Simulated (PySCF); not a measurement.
## A study: C₃H₆O, SMILES `CC(C)=O`

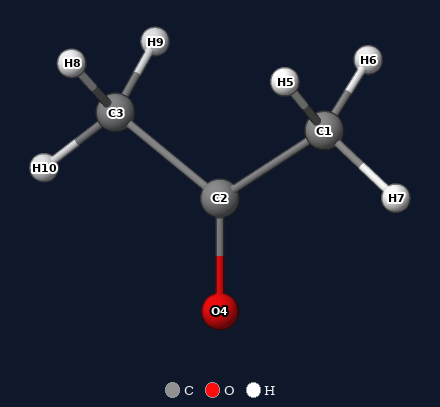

The molecule, with its atoms numbered as below. No frequency check shows the geometry to be a minimum.

Geometry (Å), atoms numbered from 1:

```
C1       1.2678    0.6204   -0.0001
C2       0.0001   -0.1982    0.0000
C3      -1.2686    0.6190    0.0002
O4       0.0011   -1.4017   -0.0001
H5       1.2941    1.2590    0.8800
H6       1.2932    1.2597   -0.8802
H7       2.1366   -0.0322    0.0006
H8      -1.2961    1.2569    0.8803
H9      -1.2956    1.2576   -0.8799
H10     -2.1367   -0.0346   -0.0006
```

### 1. Bonding charge

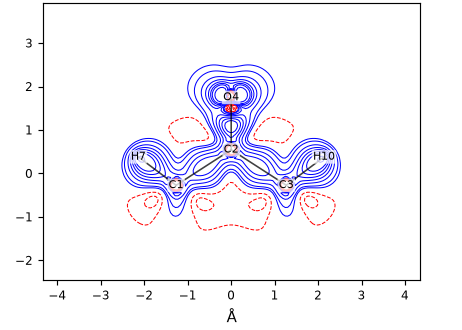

Deformation density (molecule less spherical, spin-averaged free atoms) in the plane of C1, C2, C3, O4, H7 and H10; contours at ±0.05 to ±0.8 e/Å³; solid blue lines: gain, dashed red lines: loss.

Computed with PySCF, BP86/def2-SVPD, geometry: GFN2-xTB.

**Describe the bonding that the map shows.**

C1–H7 and C3–H10: +0.66 e/Å³ at the bond critical point (bond length 1.09 Å). C2–O4: +0.61 e/Å³ at the bond critical point (bond length 1.20 Å). C1–C2 and C2–C3: +0.49 e/Å³ at the bond critical point (bond length 1.51 Å). In all, 2.1 electrons gather in the regions of gain relative to the promolecule.

### 2. Bond critical points

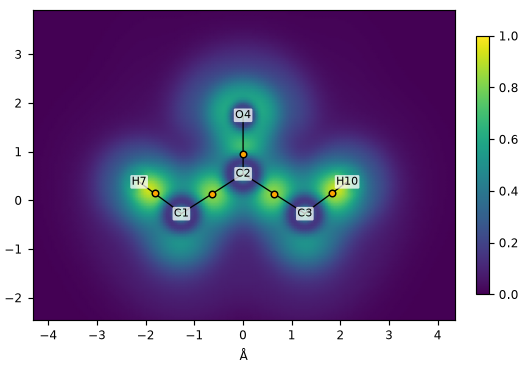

Localised orbital locator (LOL) in the plane of C1, C2, C3, O4, H7 and H10, with bond paths and bond critical points (dots).

**Rank the bonds in the plane by LOL at their critical points.**

C1–H7 and C3–H10: about 0.89; C1–C2 and C2–C3: about 0.83; C2–O4: about 0.45. Values above 0.5 mark slow, localised electrons, as in shared pairs; low values at a critical point mark a polar or closed-shell contact whose critical point lies between the shells.

**Where along C2–O4 does the critical point lie?**

0.40 Å from C2 and 0.80 Å from O4.

### 3. Electrostatic potential

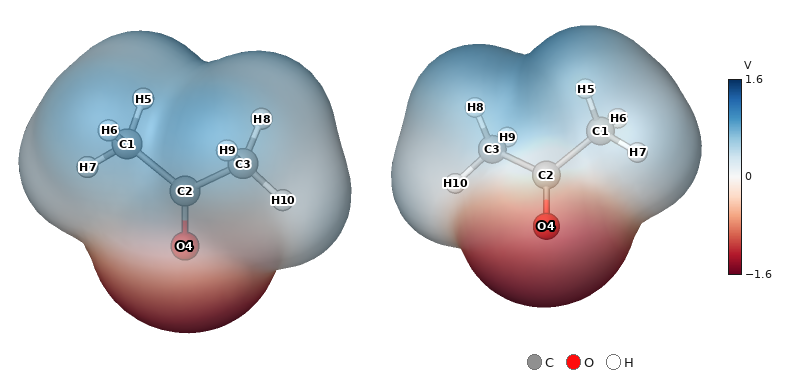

Electrostatic potential on the surface of electron density 0.001 a.u. (back view left, front view right).

**Where are the extremes of the potential on the surface?**

Highest: 0.90 V, 1.5 Å from H9, and at like points elsewhere. Further maxima include 0.47 V, 1.3 Å from H10, and at like points elsewhere. Lowest: −1.56 V, 1.8 Å from O4, and at like points elsewhere. The surface is sampled at points, so like sites can differ by a few per cent and only the strongest of them is named.

**What volume does the surface enclose, and what is the dipole moment?**

About 91 Å³; the dipole moment is 3.0 D.

### 4. Excited states

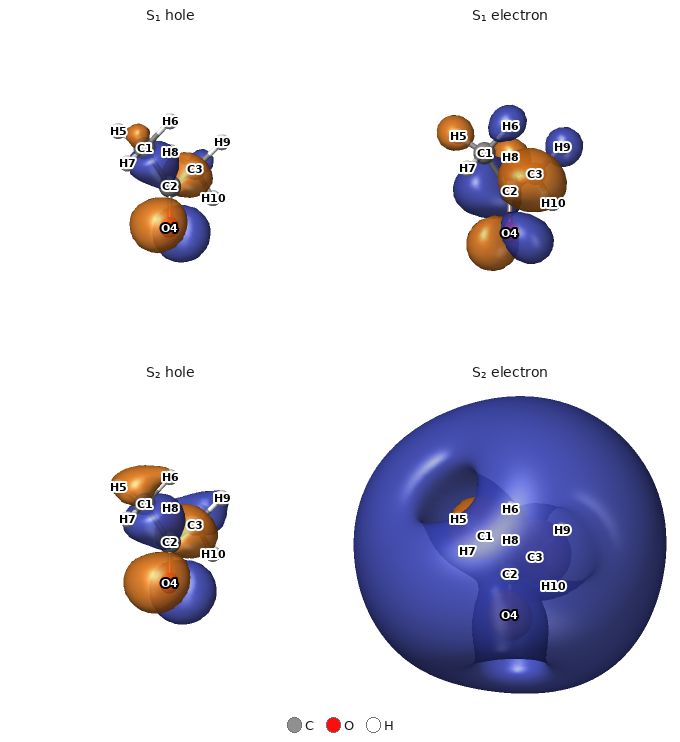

Leading natural transition orbitals (TDA singlet states).

Computed with PySCF, CAM-B3LYP/aug-cc-pVDZ, geometry: GFN2-xTB.

**Describe these excited states.**

By state:
- S₁: 4.55 eV (272 nm), f = 0.000 (dark), n → π*; the leading pair carries 100 %; hole on O4 (64 %), C2 (12 %) and C1 and C3 (9 % each), electron on C2 (43 %), O4 (32 %) and C1 and C3 (6 % each); their centroids lie 0.5 Å apart.
- S₂: 6.36 eV (195 nm), f = 0.031, n → diffuse (Rydberg-like) orbital; the leading pair carries 100 %; hole on O4 (59 %), C2 (13 %) and C1 and C3 (11 % each), electron on C1, C2 and C3 (12 % each), H5, H6, H8 and H9 (11 % each) and H7 and H10 (7 % each) (atom shares of so diffuse an orbital are rough); their centroids lie 1.4 Å apart.

### 5. In an electric field

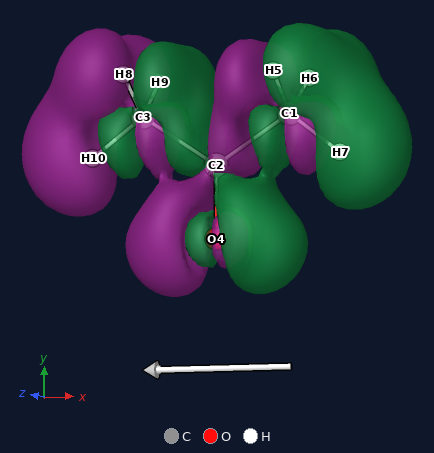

Change of the electron density in a uniform field of 0.26 V/Å along −x (arrow), surfaces at ±0.001 e/Å³ (green: gain, purple: loss).

Method: PBE0/def2-SVPD; geometry: GFN2-xTB; program: PySCF.

**How large is the response?**

The induced dipole is 0.56 D (along the field); α along this axis, from the fields in both directions, is 44 bohr³ (6.6 Å³).

**Which atoms gain and lose the most charge?**

Electrons gather most on H7 (Hirshfeld charge changes by −0.010 e) and leave H10 most (+0.010 e); 0.052 electrons are displaced in all.

### 6. Localised orbitals

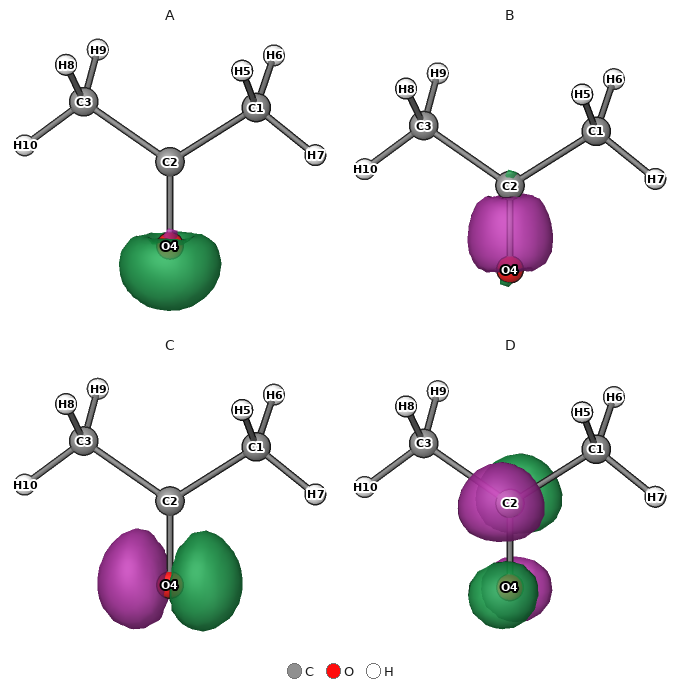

Intrinsic bond orbitals (IBO), occupied and valence-virtual; each surface holds about 70 % of the orbital's density. Energies are diagonal elements of the Fock matrix.

PySCF calculation, PBE0/6-311G**, gas phase; geometry: GFN2-xTB.

**What does each orbital represent in a Lewis picture?**

By panel:
- A: lone pair on O4 (sp0.7-type) (O4 100 %; −15.8 eV)
- B: σ bond O4–C2 (O4 61 %, C2 39 %; −25.7 eV)
- C: lone pair on O4 (p-type) (O4 94 %, C2 3 %; −8.5 eV)
- D: π* orbital C2–O4, mostly on C2 (C2 62 %, O4 33 %; 1.6 eV)

**Which has the smallest and which the largest spatial spread?**

Smallest: B (0.61 Å); largest: D (1.11 Å).

### 7. Stretching a bond

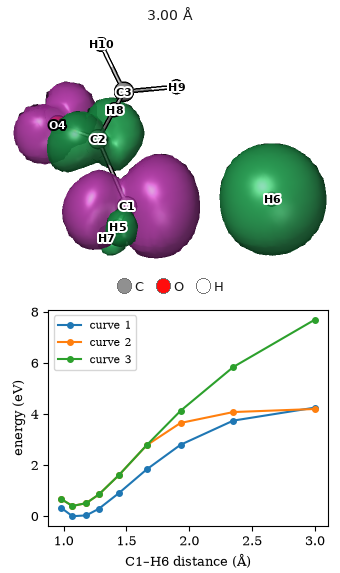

Rigid stretch of the C1–H6 bond. Broken-symmetry UHF spin density at ±0.03 e/Å³ (green: α, purple: β). Below: energies along the scan, from the lowest point of the three curves.

Computed with PySCF, def2-SVP basis, geometry: GFN2-xTB.

**How does the broken-symmetry solution share the spin, and how far is it from a pure singlet?**

At 3.00 Å excess α spin lies mostly on H6 and excess β on C1; the two could be swapped at no cost. ⟨S²⟩ is 1.05 at 3.00 Å, against 0 for a pure singlet and 1 for an equal mix of singlet and triplet.

**Which curve is which method?**

Curve 1 is CASSCF(2,2). Curve 2 is UHF. Curve 3 is RHF. RHF rises too steeply because it keeps both electrons in one orbital and so mixes in ionic fragments.

**Where does the UHF solution part from RHF?**

Between 1.44 Å (⟨S²⟩ = 0, the two coincide) and 1.66 Å (⟨S²⟩ = 0.05); at 3.00 Å ⟨S²⟩ is 1.05 and UHF lies 3.5 eV below RHF.

**How much energy does the stretch cost?**

By CASSCF, 4.3 eV from the lowest point of the scan (1.07 Å) to 3.00 Å; RHF gives 7.3 eV from its own lowest point. The fragments aren't relaxed and dynamic correlation is missing, so this isn't a bond dissociation energy.

Run times: 5 timed runs behind this (inputs of 10 atoms) took 9 s to 6.1 min of wall time each (median 28 s), on one thread of Arm Neoverse V2. The hosts were shared, so the times are rough.
